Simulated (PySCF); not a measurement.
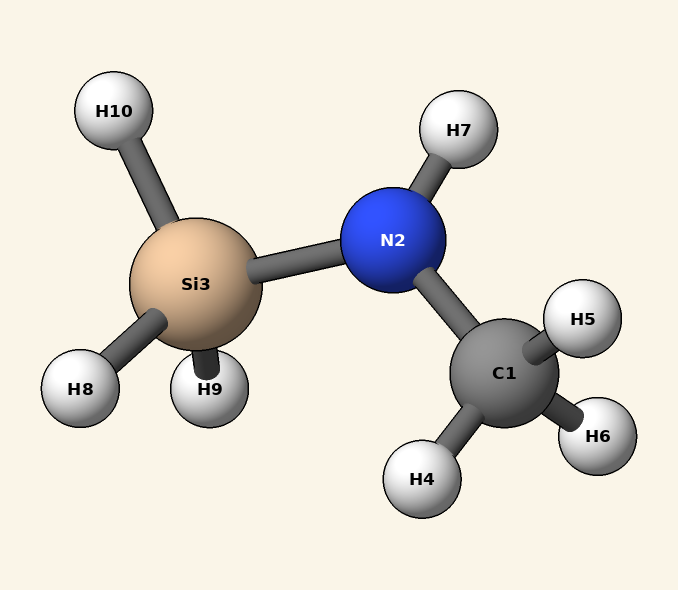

The geometry was computed by an optimisation with PBE0-D3(BJ)/def2-SVP. No frequency run is at hand to confirm it as a minimum. Level of theory: GIAO KT2/pcSseg-2 NMR shielding, non-relativistic, gas phase (PySCF 2.14.0). Principal shieldings σ11 ≤ σ22 ≤ σ33, span Ω = σ33 − σ11, skew κ = 3(σiso − σ22)/Ω.

Give the shielding tensors of the Si atoms.

```json
{"atom": "Si3", "σ11": "352.3", "σ22": "374.0", "σ33": "486.8", "σiso": "404.4", "Ω": "134.5", "κ": "0.68"}
```

Shieldings and span in ppm.

Timing: the KT2/pcSseg-2 NMR shielding run behind this (10 atoms in its input) needed 18 s of wall time on one thread of Arm Neoverse V2, with a peak memory of 0.78 GiB. The host was shared, so the time is rough.
